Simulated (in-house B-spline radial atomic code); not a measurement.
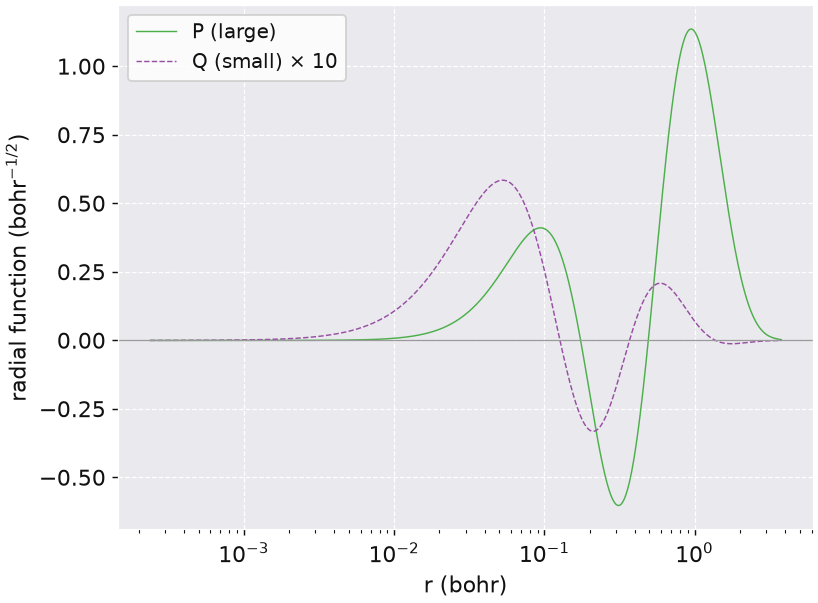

System: Po⁹⁺ (Z = 84, 75 electrons), configuration [Xe] 4f14 5d7 (open shells shared over both j by 2j + 1). Level of theory: Dirac-Hartree-Fock, average of configuration, Fermi nucleus, basis-set limit. Computed with an in-house B-spline radial code.

The plot shows the large and small radial components of one occupied spinor.

### Which spinor (n, l, j) is it?

It is 5d3/2. The spinor has κ = 2: the large component has l = 2 and 2 radial nodes (r = 0.174 and 0.491 bohr), the small one has l = 1. The small component carries 0.048 % of the norm; ⟨r⟩ = 1.05 bohr and the eigenvalue is −171.6 eV. The nodes of P give n − l − 1 and its extent picks the shell; Q has as many nodes as P for κ < 0 and one more for κ > 0.

A run of the calculation behind this took 1.7 s (wall time) on one thread (processor not recorded).
